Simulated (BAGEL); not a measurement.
**A workflow on SiH2OF2 (SMILES O[SiH](F)F)**

Aim: a single-point energy (HF/def2-SV(P)), then a single-point energy (NEVPT2(2,2)/def2-SV(P)), then the energy (CASPT2(2,2)/def2-SV(P)) of SiH2OF2. 

The results are computed with BAGEL 1.2.2.

1 further run of the same task is left out (set aside as unsound or not needed).

## 1. The system as given

SiH2OF2 has 6 atoms, charge 0, and is taken as a singlet. As SMILES, `O[SiH](F)F`. One bond was lengthened or shortened from a relaxed shape.

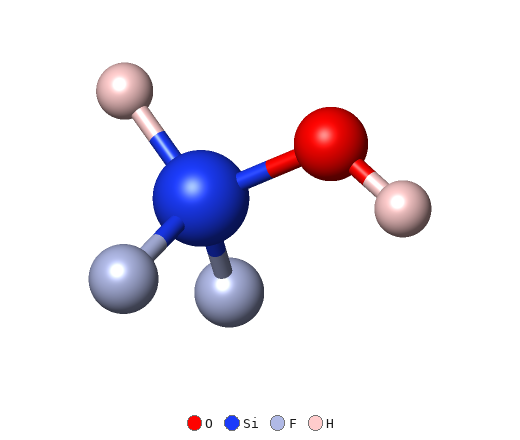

The structure, seen from a chosen angle (oxygen red, silicon blue, fluorine light blue, hydrogen pink).

## 2. The energy at HF/def2-SV(P) (density fitting with svp-jkfit) (run 1)

input.json

```json
{ "bagel": [

{
  "title": "molecule",
  "basis": "def2-sv_p_.json",
  "df_basis": "svp-jkfit",
  "geometry": [
    { "atom": "O", "xyz": [     0.19550351,     2.13753725,    -0.82098963 ] },
    { "atom": "Si", "xyz": [     0.37257084,    -0.45913542,     0.76940388 ] },
    { "atom": "F", "xyz": [     1.52605967,    -2.66803629,    -0.88901977 ] },
    { "atom": "F", "xyz": [    -2.34277662,    -1.41061252,     1.59502523 ] },
    { "atom": "H", "xyz": [    -0.90215525,     2.23554601,    -2.58797993 ] },
    { "atom": "H", "xyz": [     1.94614579,    -0.01996307,     2.99871379 ] }
  ]
},

{ "title": "hf" },

{ "title": "print", "file": "orbitals.molden", "orbitals": "true" }

]}
```

The basis set def2-SV(P) is read from a file made from the Basis Set Exchange's data (not shown).

The run is started by

```sh
$ BAGEL_NUM_THREADS=1 BAGEL input.json > input.out
```

The program printed:

```text
* using 1 threads per process

  ===============================================================
  ===============================================================

  *** Geometry ***

  { "atom" : "O", "xyz" : [      0.195504,      2.137537,     -0.820990 ] },
  { "atom" : "Si", "xyz" : [      0.372571,     -0.459135,      0.769404 ] },
  { "atom" : "F", "xyz" : [      1.526060,     -2.668036,     -0.889020 ] },
  { "atom" : "F", "xyz" : [     -2.342777,     -1.410613,      1.595025 ] },
  { "atom" : "H", "xyz" : [     -0.902155,      2.235546,     -2.587980 ] },
  { "atom" : "H", "xyz" : [      1.946146,     -0.019963,      2.998714 ] },

  Number of auxiliary basis functions:      395

  Since a DF basis is specified, we compute 2- and 3-index integrals:
    o Being stored without compression. Storage requirement is 0.013 GB

  Number of basis functions:       64
  Number of electrons      :       42

    * METHOD: MOLECULE                             0.28

  *** RHF ***

  === Nuclear Repulsion ===
   187.5969004893

      * DIIS with orbital gradients will be used.

  === RHF iteration (def2-sv_p_.json) ===
      0       -563.38379270          0.02992500           0.07
      1       -563.56822148          0.01865027           0.06
      2       -563.67044714          0.00119048           0.06
      3       -563.67115972          0.00033946           0.05
      4       -563.67120397          0.00012800           0.05
      5       -563.67121059          0.00002624           0.05
      6       -563.67121113          0.00000591           0.06
      7       -563.67121116          0.00000096           0.06
      8       -563.67121116          0.00000027           0.05
      9       -563.67121116          0.00000010           0.06
     10       -563.67121116          0.00000005           0.06
     11       -563.67121116          0.00000001           0.06
     12       -563.67121116          0.00000000           0.05
    * SCF iteration converged.

    * Permanent dipole moment:
           (    0.121491,    -0.399650,     0.394834) a.u.

    * METHOD: HF                                   0.96

    * METHOD: PRINT                                0.03

  ===============================================================
```

It took 2 s on 1 thread of AMD EPYC 7R43 (Zen 3), shared host; peak memory 0.14 GiB.

## 3. A single-point energy at NEVPT2(2,2)/def2-SV(P) (density fitting with svp-jkfit) (run 2)

job.json

```json
{ "bagel": [

{
  "title": "molecule",
  "basis": "def2-sv_p_.json",
  "df_basis": "svp-jkfit",
  "geometry": [
    { "atom": "O", "xyz": [     0.19550351,     2.13753725,    -0.82098963 ] },
    { "atom": "Si", "xyz": [     0.37257084,    -0.45913542,     0.76940388 ] },
    { "atom": "F", "xyz": [     1.52605967,    -2.66803629,    -0.88901977 ] },
    { "atom": "F", "xyz": [    -2.34277662,    -1.41061252,     1.59502523 ] },
    { "atom": "H", "xyz": [    -0.90215525,     2.23554601,    -2.58797993 ] },
    { "atom": "H", "xyz": [     1.94614579,    -0.01996307,     2.99871379 ] }
  ]
},

{
  "title": "hf"
},

{
  "title": "casscf",
  "nstate": 1,
  "nact": 2,
  "nclosed": 20,
  "active": [11, 22],
  "maxiter": 200,
  "natocc": true
},

{
  "title": "nevpt2",
  "nstate": 1,
  "nact": 2,
  "nclosed": 20,
  "active": [11, 22],
  "maxiter": 200,
  "natocc": true,
  "ncore": 8
},

{
  "title": "print",
  "file": "orbitals.molden",
  "orbitals": true
}

]}
```

The basis set def2-SV(P) is read from a file made from the Basis Set Exchange's data (not shown).

The run is started by

```sh
$ BAGEL_NUM_THREADS=1 BAGEL job.json > job.out
```

The program printed:

```text
* using 1 threads per process

  ===============================================================
  ===============================================================

  *** Geometry ***

  { "atom" : "O", "xyz" : [      0.195504,      2.137537,     -0.820990 ] },
  { "atom" : "Si", "xyz" : [      0.372571,     -0.459135,      0.769404 ] },
  { "atom" : "F", "xyz" : [      1.526060,     -2.668036,     -0.889020 ] },
  { "atom" : "F", "xyz" : [     -2.342777,     -1.410613,      1.595025 ] },
  { "atom" : "H", "xyz" : [     -0.902155,      2.235546,     -2.587980 ] },
  { "atom" : "H", "xyz" : [      1.946146,     -0.019963,      2.998714 ] },

  Number of auxiliary basis functions:      395

  Since a DF basis is specified, we compute 2- and 3-index integrals:
    o Being stored without compression. Storage requirement is 0.013 GB

  Number of basis functions:       64
  Number of electrons      :       42

    * METHOD: MOLECULE                             0.20

  *** RHF ***

  === Nuclear Repulsion ===
   187.5969004893

      * DIIS with orbital gradients will be used.

  === RHF iteration (def2-sv_p_.json) ===
      0       -563.38379270          0.02992500           0.07
      1       -563.56822148          0.01865027           0.06
      2       -563.67044714          0.00119048           0.06
      3       -563.67115972          0.00033946           0.06
      4       -563.67120397          0.00012800           0.06
      5       -563.67121059          0.00002624           0.06
      6       -563.67121113          0.00000591           0.05
      7       -563.67121116          0.00000096           0.05
      8       -563.67121116          0.00000027           0.06
      9       -563.67121116          0.00000010           0.06
     10       -563.67121116          0.00000005           0.06
     11       -563.67121116          0.00000001           0.07
     12       -563.67121116          0.00000000           0.06
    * SCF iteration converged.

    * Permanent dipole moment:
           (    0.121491,    -0.399650,     0.394834) a.u.

    * METHOD: HF                                   0.95

  ---------------------------
      CASSCF calculation
  ---------------------------

    ==== Active orbitals : =====
         Orbital 11
         Orbital 22
    ============================

    * nstate   :      1
    * nclosed  :     20
    * nact     :      2
    * nvirt    :     42
  === CASSCF iteration (def2-sv_p_.json) ===

    * Using the second-order algorithm

      0  0      -563.67167526     1.31e-04      0.02

      1  0      -563.68346401     1.12e-03      0.28

      2  0      -563.69330303     1.41e-03      0.38

      3  0      -563.69692137     4.57e-04      0.39

      4  0      -563.69704281     1.69e-04      0.36

      5  0      -563.69704842     6.09e-05      0.39

      6  0      -563.69704888     2.05e-05      0.37

      7  0      -563.69704892     6.71e-06      0.39

      8  0      -563.69704893     2.17e-06      0.35

      9  0      -563.69704893     7.00e-07      0.32

     10  0      -563.69704893     2.25e-07      0.24

     11  0      -563.69704893     7.24e-08      0.23

     12  0      -563.69704893     2.33e-08      0.20

     13  0      -563.69704893     7.47e-09      0.20

    * Second-order optimization converged. *

     guess   0:   closed 1.                   open ..

  === FCI iteration ===

      0  0      -563.67067248     1.04e-01      0.00
      1  0      -563.69693943     5.26e-03      0.00
      2  0 *    -563.69704893     3.10e-16      0.00

     * ci vector, state   0, <S^2> = 0.0000
       2.     0.9920871806
       .2    -0.1255508905

    * METHOD: CASSCF                               4.24

    * freezing 8 orbitals

  === DF-NEVPT2 calculation ===

    * 3-index integral transformation done
    * assembly done

      NEVPT2 correlation energy:   -0.6165487784      0.11

          (+0)     -0.5401339620
          (+0)'    -0.0349078649
          (+1)     -0.0057923199
          (+1)'    -0.0000000000
          (+2)     -0.0004801321
          (-1)     -0.0310341115
          (-1)'     0.0000000000
          (-2)     -0.0042003880

      NEVPT2 total energy:       -564.3135977046

    * METHOD: NEVPT2                               0.21

    * METHOD: PRINT                                0.03

  ===============================================================
```

It took 6.6 s on 1 thread of AMD EPYC 7R43 (Zen 3), shared host; peak memory 0.14 GiB.

## 4. The energy at CASPT2(2,2)/def2-SV(P) (density fitting with svp-jkfit) (run 3)

job.json

```json
{ "bagel": [

{
  "title": "molecule",
  "basis": "def2-sv_p_.json",
  "df_basis": "svp-jkfit",
  "angstrom": false,
  "geometry": [
    { "atom": "O", "xyz": [     0.19550351,     2.13753725,    -0.82098963 ] },
    { "atom": "Si", "xyz": [     0.37257084,    -0.45913542,     0.76940388 ] },
    { "atom": "F", "xyz": [     1.52605967,    -2.66803629,    -0.88901977 ] },
    { "atom": "F", "xyz": [    -2.34277662,    -1.41061252,     1.59502523 ] },
    { "atom": "H", "xyz": [    -0.90215525,     2.23554601,    -2.58797993 ] },
    { "atom": "H", "xyz": [     1.94614579,    -0.01996307,     2.99871379 ] }
  ]
},

{ "title": "hf" },

{ "title": "casscf", "nstate": 1, "nact": 2, "nclosed": 20, "active": [11, 22], "maxiter": 200, "natocc": true },

{ "title": "print", "file": "orbitals.molden", "orbitals": true },

{ "title": "smith", "method": "caspt2", "ms": true, "xms": true, "sssr": true, "shift": 0.2, "shift_imag": true, "ncore": 8 }

]}
```

The basis set def2-SV(P) is read from a file made from the Basis Set Exchange's data (not shown).

The run is started by

```sh
$ BAGEL_NUM_THREADS=1 BAGEL job.json > job.out
```

The program printed:

```text
* using 1 threads per process

  ===============================================================
  ===============================================================

  *** Geometry ***

  { "atom" : "O", "xyz" : [      0.195504,      2.137537,     -0.820990 ] },
  { "atom" : "Si", "xyz" : [      0.372571,     -0.459135,      0.769404 ] },
  { "atom" : "F", "xyz" : [      1.526060,     -2.668036,     -0.889020 ] },
  { "atom" : "F", "xyz" : [     -2.342777,     -1.410613,      1.595025 ] },
  { "atom" : "H", "xyz" : [     -0.902155,      2.235546,     -2.587980 ] },
  { "atom" : "H", "xyz" : [      1.946146,     -0.019963,      2.998714 ] },

  Number of auxiliary basis functions:      395

  Since a DF basis is specified, we compute 2- and 3-index integrals:
    o Being stored without compression. Storage requirement is 0.013 GB

  Number of basis functions:       64
  Number of electrons      :       42

    * METHOD: MOLECULE                             0.19

  *** RHF ***

  === Nuclear Repulsion ===
   187.5969004893

      * DIIS with orbital gradients will be used.

  === RHF iteration (def2-sv_p_.json) ===
      0       -563.38379270          0.02992500           0.05
      1       -563.56822148          0.01865027           0.05
      2       -563.67044714          0.00119048           0.06
      3       -563.67115972          0.00033946           0.06
      4       -563.67120397          0.00012800           0.05
      5       -563.67121059          0.00002624           0.08
      6       -563.67121113          0.00000591           0.07
      7       -563.67121116          0.00000096           0.07
      8       -563.67121116          0.00000027           0.07
      9       -563.67121116          0.00000010           0.07
     10       -563.67121116          0.00000005           0.08
     11       -563.67121116          0.00000001           0.08
     12       -563.67121116          0.00000000           0.07
    * SCF iteration converged.

    * Permanent dipole moment:
           (    0.121491,    -0.399650,     0.394834) a.u.

    * METHOD: HF                                   1.10

  ---------------------------
      CASSCF calculation
  ---------------------------

    ==== Active orbitals : =====
         Orbital 11
         Orbital 22
    ============================

    * nstate   :      1
    * nclosed  :     20
    * nact     :      2
    * nvirt    :     42
  === CASSCF iteration (def2-sv_p_.json) ===

    * Using the second-order algorithm

      0  0      -563.67167526     1.31e-04      0.02

      1  0      -563.68346401     1.12e-03      0.39

      2  0      -563.69330303     1.41e-03      0.44

      3  0      -563.69692137     4.57e-04      0.44

      4  0      -563.69704281     1.69e-04      0.44

      5  0      -563.69704842     6.09e-05      0.46

      6  0      -563.69704888     2.05e-05      0.37

      7  0      -563.69704892     6.71e-06      0.44

      8  0      -563.69704893     2.17e-06      0.46

      9  0      -563.69704893     7.00e-07      0.49

     10  0      -563.69704893     2.25e-07      0.36

     11  0      -563.69704893     7.24e-08      0.34

     12  0      -563.69704893     2.33e-08      0.24

     13  0      -563.69704893     7.47e-09      0.21

    * Second-order optimization converged. *

     guess   0:   closed 1.                   open ..

  === FCI iteration ===

      0  0      -563.67067248     1.04e-01      0.00
      1  0      -563.69693943     5.26e-03      0.00
      2  0 *    -563.69704893     3.10e-16      0.00

     * ci vector, state   0, <S^2> = 0.0000
       2.     0.9920871806
       .2    -0.1255508905

    * METHOD: CASSCF                               5.26

    * METHOD: PRINT                                0.04

  === SMITH program ===

    * freezing 8 orbitals

    * Approximate memory requirement for SMITH calulation per MPI process:
      o Storage requirement for T-amplitude, lambda, and residual is 0.01 GB
      o Storage requirement for MO integrals is 0.00 GB
    * Calculating and saving rdm4f

    * Zeroth order energy : state  0       -1.4748964335

    * CASPT2 iteration is performed using orthogonal basis

      -------------------------------------------  CASPT2 iteration  ---------------------------------------------------
       #      aibj      arbs      arbi      airj      risj      airs      arst      rist         Etot      error   time
      ------------------------------------------------------------------------------------------------------------------

       0  -0.53965  -0.00492  -0.03109  -0.00595  -0.00062  -0.03052  -0.00000  -0.00000   -0.6127555  0.0023599   0.10
       1  -0.53986  -0.00497  -0.03131  -0.00605  -0.00067  -0.03121  -0.00000  -0.00000   -0.6140789  0.0003999   0.07
       2  -0.53990  -0.00497  -0.03126  -0.00606  -0.00068  -0.03126  -0.00000  -0.00000   -0.6141287  0.0000868   0.07
       3  -0.53990  -0.00497  -0.03126  -0.00605  -0.00068  -0.03127  -0.00000  -0.00000   -0.6141305  0.0000206   0.08
       4  -0.53989  -0.00497  -0.03126  -0.00605  -0.00068  -0.03127   0.00000  -0.00000   -0.6141306  0.0000048   0.08
       5  -0.53990  -0.00497  -0.03126  -0.00605  -0.00068  -0.03127   0.00000  -0.00000   -0.6141306  0.0000010   0.08
       6  -0.53990  -0.00497  -0.03126  -0.00605  -0.00068  -0.03127   0.00000  -0.00000   -0.6141306  0.0000002   0.10

      ------------------------------------------------------------------------------------------------------------------

    * CASPT2 energy : state  0     -564.3128124802
        w/o shift correction       -564.3111795731
        reference weight              0.8732265873

    * METHOD: SMITH                                0.80

  ===============================================================
```

It took 8.4 s on 1 thread of AMD EPYC 7R43 (Zen 3), shared host; peak memory 0.14 GiB.

## 5. What came out

| quantity | value |
| --- | --- |
| run 1, HF/def2-SV(P): total energy | -563.67121 Eh |
| run 1, HF/def2-SV(P): dipole moment | 1.46 D |
| run 1, HF/def2-SV(P): HOMO energy | -14.69 eV |
| run 1, HF/def2-SV(P): LUMO energy | 3.60 eV |
| run 1, HF/def2-SV(P): HOMO–LUMO gap | 18.29 eV |
| run 2, NEVPT2(2,2)/def2-SV(P): total energy | -564.31360 Eh |
| run 3, CASPT2(2,2)/def2-SV(P): total energy | -564.31281 Eh |
